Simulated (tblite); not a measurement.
# Run report: CH7GeN, frequency calculation

CH7GeN, SMILES C[NH][GeH3], computed with GFN2-xTB harmonic vibrations, gas phase (tblite 0.8.0).

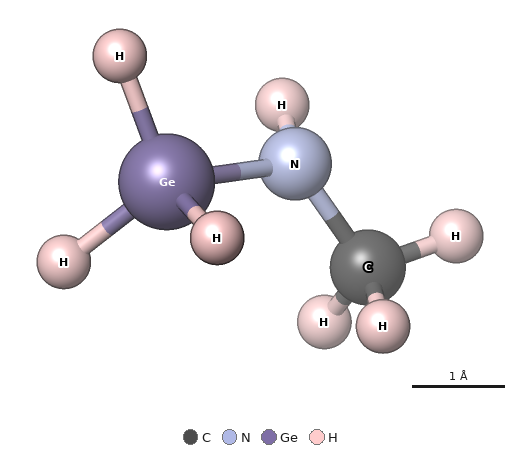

**Figure 1.** The input geometry (ball-and-stick view, seen at a tilt). Sticks mark near contacts. Bond lengths as drawn: C–H 1.09 to 1.10 Å, C–N 1.45 Å, Ge–H 1.49 to 1.51 Å, Ge–N 1.81 Å and H–N 1.01 Å.

Input
```
{"job": {"kind": "ir", "xc": "GFN2-xTB", "basis": "xTB"}, "charge": 0, "multiplicity": 1}
C     -1.410567    -0.134228    -0.047707
N     -0.195179     0.651966    -0.166726
Ge     1.441135    -0.104732    -0.004365
H     -1.266908    -1.073062    -0.581954
H     -2.244464     0.400978    -0.505718
H     -1.678789    -0.369978     0.988593
H     -0.306260     1.550365     0.284590
H      1.511503    -1.151836    -1.067430
H      1.744100    -0.765226     1.320396
H      2.414311     1.000408    -0.242207
```

The first line tells a small driver script what to run in tblite; the rest is the geometry in Å.

Hardware: 1 CPU thread, shared host.

Launched with:
```bash
OMP_NUM_THREADS=1 python <driver script> task.json out
```

The program's output
```
mode    cm-1     km/mol
  1     153.8      1.09
  2     173.4      1.97
  3     231.4      0.59
  4     510.5    110.65
  5     537.3    148.35
  6     554.3     86.84
  7     659.0    109.39
  8     773.1    254.99
  9     816.4    200.52
 10     858.0    135.60
 11    1051.8     26.48
 12    1099.1     29.48
 13    1119.1     23.61
 14    1329.0     28.03
 15    1422.3      2.76
 16    1488.2      4.03
 17    1502.3      2.31
 18    1899.5    340.42
 19    2028.0    345.84
 20    2087.9    468.16
 21    2898.5     73.33
 22    2974.6     57.30
 23    3000.7     30.23
 24    3394.2      6.89
```

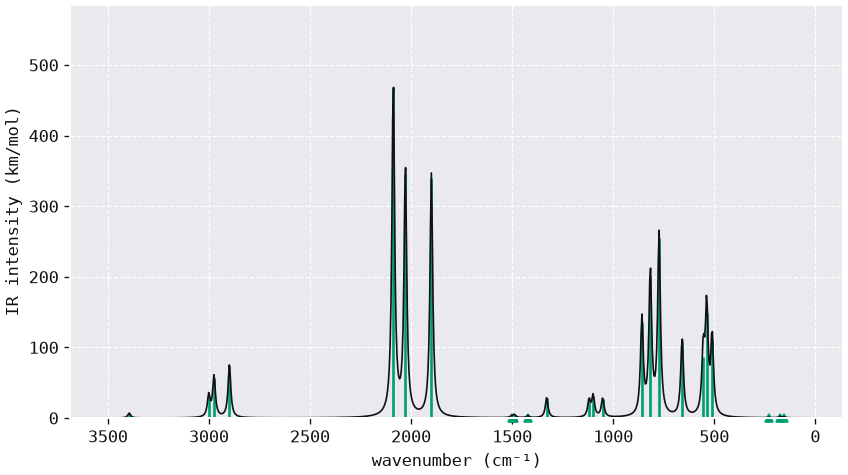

**Figure 2.** Harmonic infrared spectrum, unscaled: sticks (degenerate modes added up, dark ones marked on the axis) with a Lorentzian envelope of 16 cm⁻¹ full width, scaled to the tallest stick. 24 modes from 154 to 3394 cm⁻¹, none imaginary. The strongest line is at 2088 cm⁻¹ (468 km/mol).

Results in brief

- outcome: converged
- total energy: −286.8708 eV
- zero-point energy: 46.5500 kcal/mol
- peak memory: 0.18 GiB

Timing: the GFN2-xTB harmonic vibrations run behind this (10 atoms in its input) took 0.1 s (wall time) on one thread of Arm Neoverse V2. The machine was shared with other jobs, which can slow a run.
